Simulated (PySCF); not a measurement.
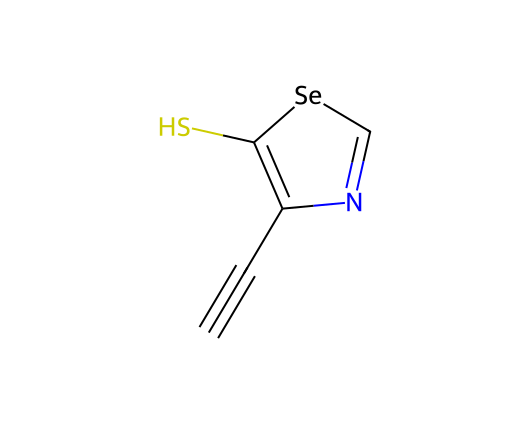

Skeletal drawing of a molecule.

**Give its SMILES.**

C#Cc1nc[se]c1S

**What is the molecular formula?**

C5H3NSSe.

**An optimisation with GFN2-xTB gave a structure of which point group?**

Cs.

More results for the same structure follow; atom numbers are the same in all pictures, views and colours differ. Computed geometry: GFN2-xTB optimisation. No frequency run is at hand to confirm it as a minimum.

**Shape**

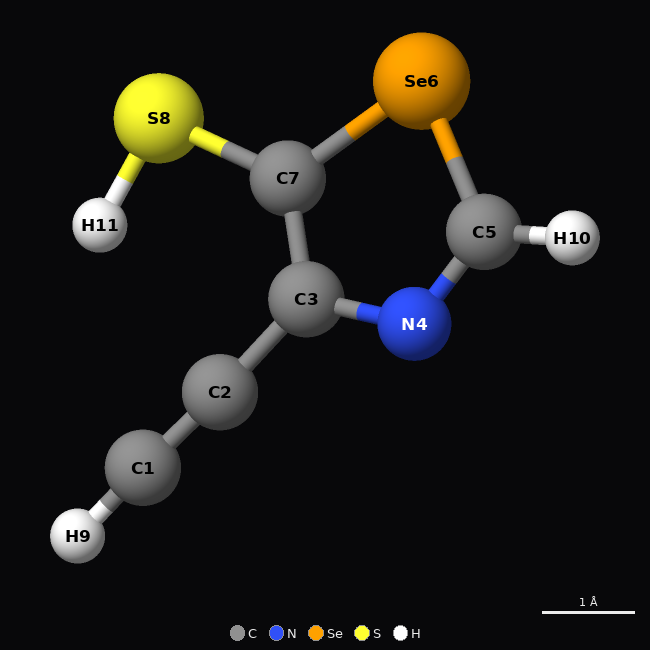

Numbered structure. No frequency run is at hand to confirm it as a minimum.

**Describe the coordination of atom 8.**

S8 has 2 neighbours (C7 at 1.75, H11 at 1.34 Å); the arrangement is bent.

**What is the geometry at C7?**

C7 has 3 neighbours (C3 at 1.38, Se6 at 1.87, S8 at 1.75 Å); the arrangement is trigonal planar.

**How are the neighbours of atom 5 arranged?**

C5 has 3 neighbours (N4 at 1.27, Se6 at 1.90, H10 at 1.07 Å); the arrangement is trigonal planar.

**Describe the coordination of atom 1.**

C1 has 2 neighbours (C2 at 1.20, H9 at 1.05 Å); the arrangement is linear.

**What is the dihedral angle N4–C5–Se6–C7?**

0° in size, that is syn (eclipsed).

**Dipole moment**

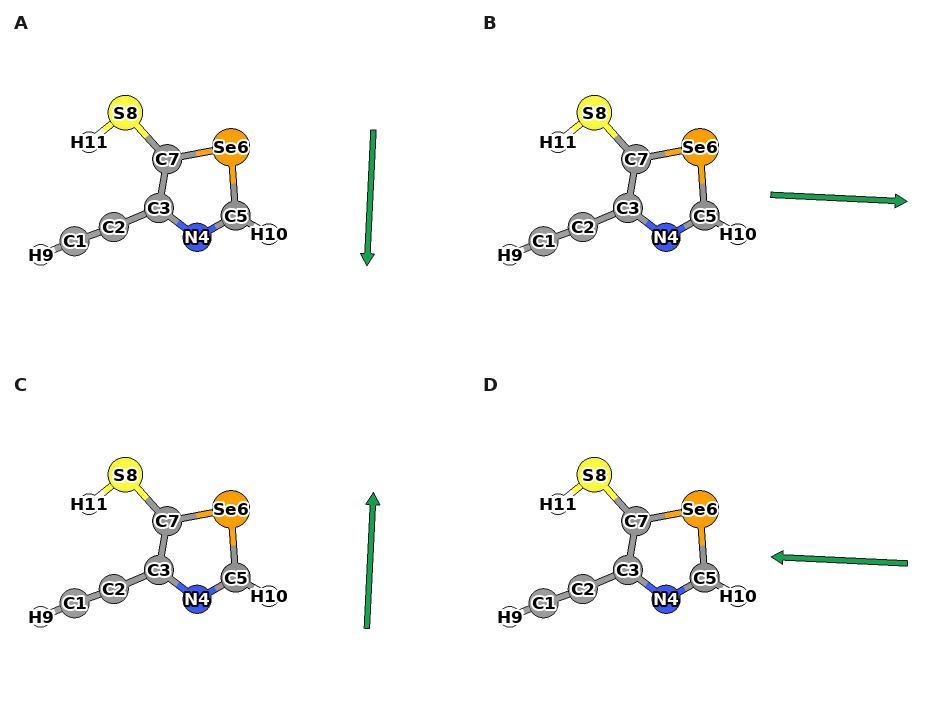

The same molecule four times, each with an arrow. No frequency run is at hand to confirm it as a minimum. Level of theory: PBE0/pcSseg-1, gas phase (PySCF 2.14.0).

**Which arrow points along the dipole moment, from the negative to the positive end?**

C. The dipole moment is 0.92 D; it points from the side of H9 to the side of S8 (the outermost atoms at the two ends).

**NMR shielding**

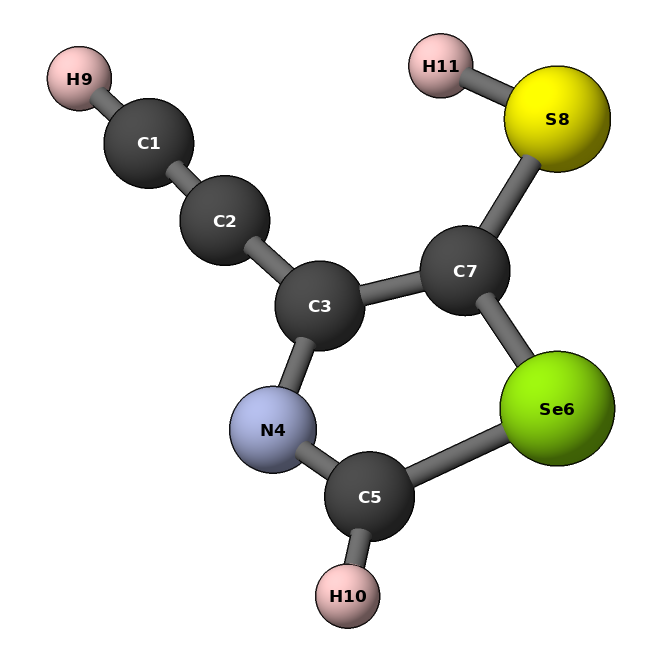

No frequency run is at hand to confirm it as a minimum. Level of theory: GIAO PBE0/pcSseg-1 NMR shielding, non-relativistic, gas phase (PySCF 2.14.0). Principal shieldings σ11 ≤ σ22 ≤ σ33, span Ω = σ33 − σ11, skew κ = 3(σiso − σ22)/Ω.

**Which C atom has the most anisotropic shielding?**

C2, with a span of 284 ppm.

Give the shielding tensors of the C atoms.

```json
{"atom": "C1", "σ11": "22.8", "σ22": "56.9", "σ33": "203.9", "σiso": "94.5", "Ω": "181.1", "κ": "0.62"}
{"atom": "C2", "σ11": "8.1", "σ22": "16.1", "σ33": "292.5", "σiso": "105.6", "Ω": "284.4", "κ": "0.94"}
{"atom": "C3", "σ11": "−3.2", "σ22": "71.8", "σ33": "89.6", "σiso": "52.8", "Ω": "92.8", "κ": "−0.62"}
{"atom": "C5", "σ11": "−44.8", "σ22": "30.2", "σ33": "100.3", "σiso": "28.6", "Ω": "145.1", "κ": "−0.03"}
{"atom": "C7", "σ11": "−52.3", "σ22": "7.4", "σ33": "113.6", "σiso": "22.9", "Ω": "165.8", "κ": "0.28"}
```

Shieldings and span in ppm.

**Charges**

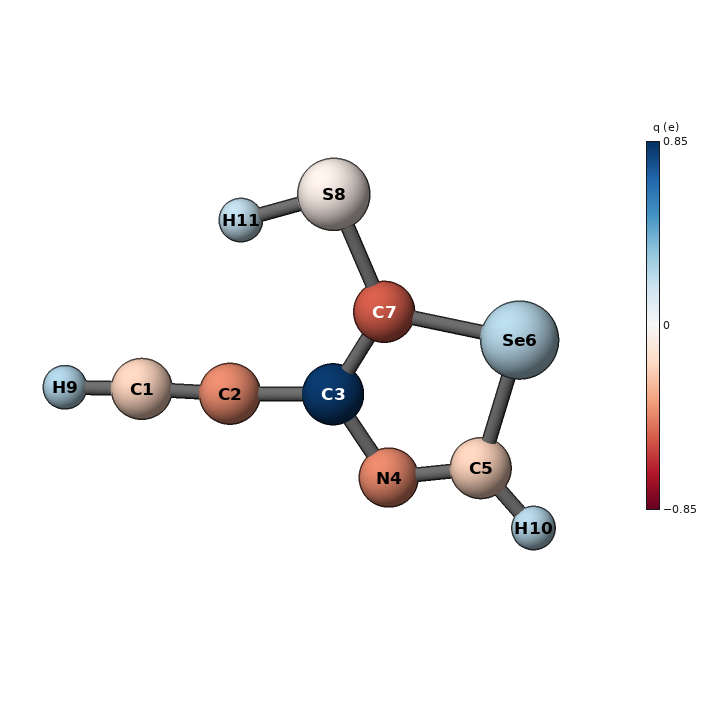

Atoms are coloured by their ESP-fitted charges. No frequency run is at hand to confirm it as a minimum. Properties computed with PBE0/pcSseg-1, gas phase (PySCF 2.14.0).

**Which atom carries the highest charge (most positive or least negative)?**

C3 (0.81 e).

**And the lowest?**

C7 (−0.51 e).

List the ESP-fitted charges.

```json
{"atom": "C1", "value (e)": "−0.19"}
{"atom": "C2", "value (e)": "−0.40"}
{"atom": "C3", "value (e)": "0.81"}
{"atom": "N4", "value (e)": "−0.41"}
{"atom": "C5", "value (e)": "−0.20"}
{"atom": "Se6", "value (e)": "0.24"}
{"atom": "C7", "value (e)": "−0.51"}
{"atom": "S8", "value (e)": "−0.06"}
{"atom": "H9", "value (e)": "0.26"}
{"atom": "H10", "value (e)": "0.24"}
{"atom": "H11", "value (e)": "0.21"}
```

**Ring current**

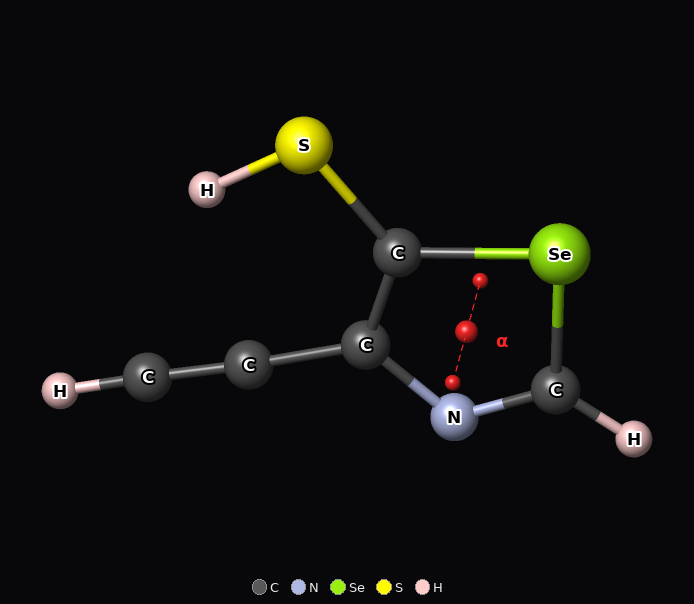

The small points mark where nucleus-independent chemical shifts (NICS) were computed: at the centre of each lettered ring and 1 Å above and below it. No frequency run is at hand to confirm it as a minimum. Properties computed with GIAO PBE0/pcSseg-1 NMR shielding, non-relativistic, gas phase (PySCF 2.14.0).

Give NICS(0), NICS(1) and the out-of-plane component NICS(1)zz for each ring (means of the two sides).

```tsv
ring	members	NICS(0)	NICS(1)	NICS(1)zz
α	C3NSe	−11.1	−10.1	−20.4
```

Values in ppm.

**What do the values say about the ring currents?**

Ring α: diatropic, as in an aromatic ring. NICS is one index among several.

The geometry is semi-empirical. Around Se such bond lengths and angles can be off by a tenth of an ångström or more and by several degrees, and values that hang on the shape move with them.

The PBE0/pcSseg-1 NMR shielding run behind this (11 atoms in its input) needed 30 s (wall time) on one thread (processor not recorded).
